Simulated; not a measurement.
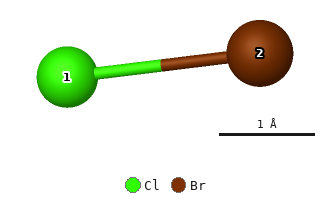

Fig. 1: The structure (ball-and-stick view, seen at a tilt; atoms are numbered from 1 in the order of the input). Bond lengths as drawn: Br–Cl 2.13 Å.

## Run report: BrCl, single-point calculation

- system: BrCl
- method: PBE/def2-SVPD, RKS, dispersion D3(BJ)-ATM

Input file
```yaml
crystal:
  periodic: [false, false, false]
  atoms:
    - {symbol: Cl, position_ang: [0.028760, -1.232640, 1.901740]}
    - {symbol: Br, position_ang: [0.598360, -1.941960, -0.024520]}
basis:
  gaussian:
    orbitals: def2-SVPD
    ghost_atoms: [{symbol: O, position_ang: [0.225910, 1.256850, 0.499310]}, {symbol: N, position_ang: [0.376430, 0.941340, -0.610580]}, {symbol: Br, position_ang: [-1.229460, 0.976410, -1.765950]}]
hamiltonian:
  xc: pbe
  dispersion: d3bjatm
```

Run as:
```bash
dft run input.yaml --threads 1 --pin off --max-ram 2610MiB --events-out events.jsonl --progress --plain --runs-dir runs
```

Log
```
Functional definition: PBE
  name "PBE"
  parameter kappa = 0.804
  parameter beta = 0.06672455060314922
  exchange = pbe_x(kappa = kappa, mu = beta*pi^2/3)
  correlation = pbe_c(beta = beta)
1321 factors; their error is unknown
mean field evaluation 1: about -82540.4002 eV, gradient 1.1e1 eV
mean field evaluation 2: about -82540.1349 eV, gradient 1.4e1 eV
mean field evaluation 4: about -82540.5978 eV, gradient 5.5e-1 eV
mean field evaluation 8: about -82540.5710 eV, gradient 3.1e-2 eV
mean field -82540.57100557 eV, -3033.3100364463 hartree, gradient 3.3e-5 eV, S^2 0.000000; 0 other end points of the search recorded, 0 dependent functions left out
reference -82540.57106847 eV, -3033.3100387577 hartree; 26, 26 occupied and 126, 126 virtual orbitals, 1321 factors
Total energy: -82540.60259020 eV, -3033.3111971599 hartree
```

Results in brief

```csv
quantity,value
outcome,converged
total energy,−3033.311197 hartree
SCF energy,−3033.310039 hartree
dispersion energy,−0.001158 hartree
basis functions,152
SCF solution under orbital rotations,stable
hardware,"1 thread of Intel Xeon @ 2.70GHz, 189 GiB of memory available, shared host"
wall time,2.6 s
peak memory,0.21 GiB
```
